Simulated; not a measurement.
# W/ZnO/W, plane by plane

A film of ZnO between W on both sides, with empty space beyond the electrodes. The atoms were relaxed with PBE.

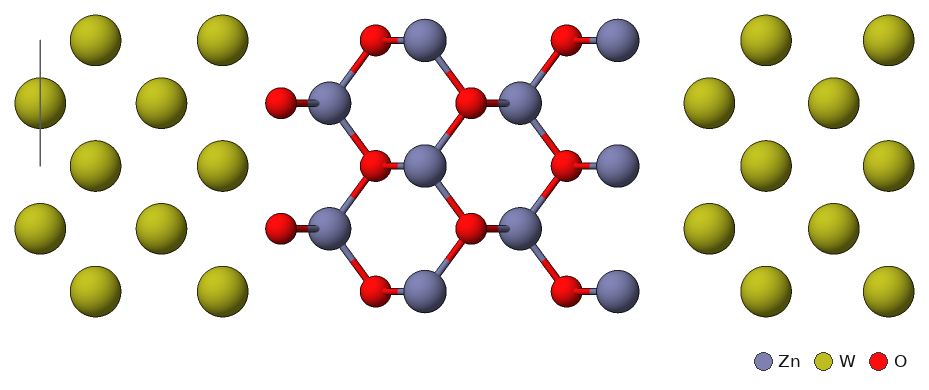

ZnO has the zinc-blende structure here. Left to right the picture shows four planes of W, eight planes that each hold Zn or O, and four planes of W. From its first to its last plane the ZnO film measures 8.50 Å. Next to it the electrodes' nearest planes stand 1.47 Å away on the left and 2.31 Å on the right. To share one net in the plane, the materials are stretched (+) or compressed (−) along the interface: ZnO by −3.2 %.

| plane | atoms | distance to the next (Å) |
| --- | --- | --- |
| 1 | 1 W | 1.40 |
| 2 | 1 W | 1.66 |
| 3 | 1 W | 1.55 |
| 4 | 1 W | 1.47 |
| 5 | 1 O | 1.23 |
| 6 | 1 Zn | 1.16 |
| 7 | 1 O | 1.25 |
| 8 | 1 Zn | 1.17 |
| 9 | 1 O | 1.24 |
| 10 | 1 Zn | 1.17 |
| 11 | 1 O | 1.29 |
| 12 | 1 Zn | 2.31 |
| 13 | 1 W | 1.43 |
| 14 | 1 W | 1.71 |
| 15 | 1 W | 1.38 |
| 16 | 1 W |  |

The run (relaxation of atoms, PBE, ZnW2O, 16 atoms, k-mesh 8×8×1, cutoff 420 eV) took 3 min on 4 threads of Arm Neoverse V1, shared host.
